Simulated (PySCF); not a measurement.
The calculation's input:

```
{"job": {"kind": "uv", "xc": "wB97X-D", "basis": "def2-SVPD", "ip": false, "nstates": 15}, "charge": 0, "multiplicity": 1}
Ti     0.007654    -0.014749    -0.001979
C      0.025397    -0.040283     2.045746
Si    -1.650883    -0.099274     2.873924
H      0.635257    -0.923276     2.317620
H      0.576726     0.867857     2.356766
H     -2.398842     1.165675     2.586842
H     -2.463451    -1.239527     2.342378
H     -1.566201    -0.256902     4.360835
C      1.934906    -0.023387    -0.694395
Si     2.953826     1.501745    -0.324622
H      2.407839    -0.921763    -0.253031
H      1.849727    -0.182024    -1.786839
H      2.278894     2.726905    -0.857477
H      3.101626     1.668847     1.156260
H      4.327637     1.443074    -0.918225
C     -0.945329     1.675953    -0.656872
Si    -0.927046     1.948969    -2.507762
H     -1.986330     1.602033    -0.288029
H     -0.448801     2.512542    -0.128197
H      0.479465     1.986241    -3.019884
H     -1.631963     0.820175    -3.194474
H     -1.596832     3.224778    -2.917856
C     -0.986065    -1.665974    -0.695532
Si    -0.423531    -3.321009    -0.029180
H     -2.049377    -1.488119    -0.443448
H     -0.883721    -1.638089    -1.797664
H      1.018587    -3.545988    -0.366618
H     -0.553295    -3.357486     1.461532
H     -1.205393    -4.469121    -0.589278
```

Launched as:

```sh
OMP_NUM_THREADS=2 python probes_run.py task.json out
```

Geometry: PBE0-D3(BJ)/def2-SVP.

These are results of PySCF 2.14.0, wB97X-D/def2-SVPD, SCF density, gas phase, not measurements.

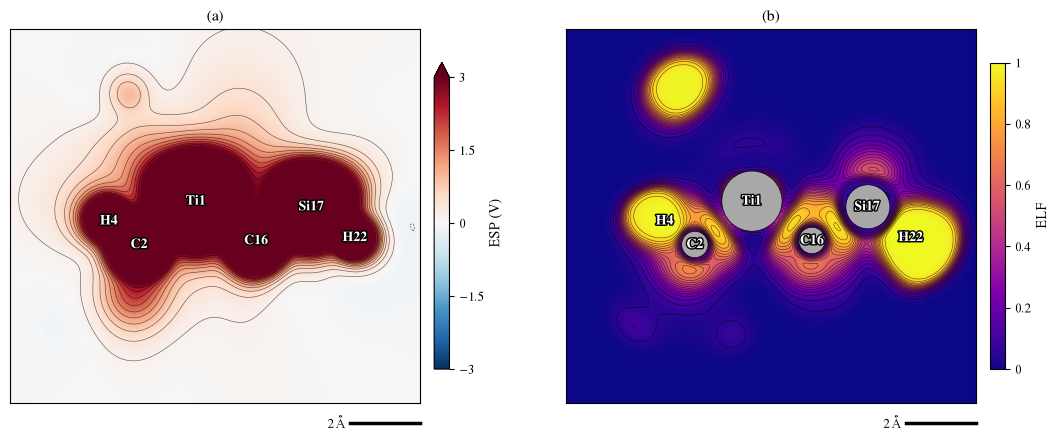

C₄H₂₀Si₄Ti (Ti(CH2SiH3)4). (a) molecular electrostatic potential; (b) ELF on the plane of atoms C2, Ti1 and C16. Grey discs cover the atomic cores in the ELF map.

What does the map show?

The plane passes through Ti, C, H and Si nuclei.
C–Si (1.87 Å): the ELF peaks at about 0.95 between the atoms, as expected for localised, covalent bonding.
C–Ti (2.05 Å): the ELF peaks at about 0.90 in the valence shell of C, 0.7 Å from its nucleus, and is about 0.55 at the midpoint.
C–H (1.11 Å): the ELF climbs to about 1 towards the hydrogen, as it does in any bond to H: an ordinary covalent bond to hydrogen.
Si–H (1.50 Å): the ELF climbs to about 1 towards the hydrogen.
The potential has no marked negative region in this plane.

Time and hardware: the TDDFT wB97X-D/def2-SVPD run behind this (29 atoms in its input) took 6.3 min of wall time on 2 threads of Intel Xeon Platinum 8259CL, with a peak memory of 3.3 GiB. The host was shared, so the time is rough.
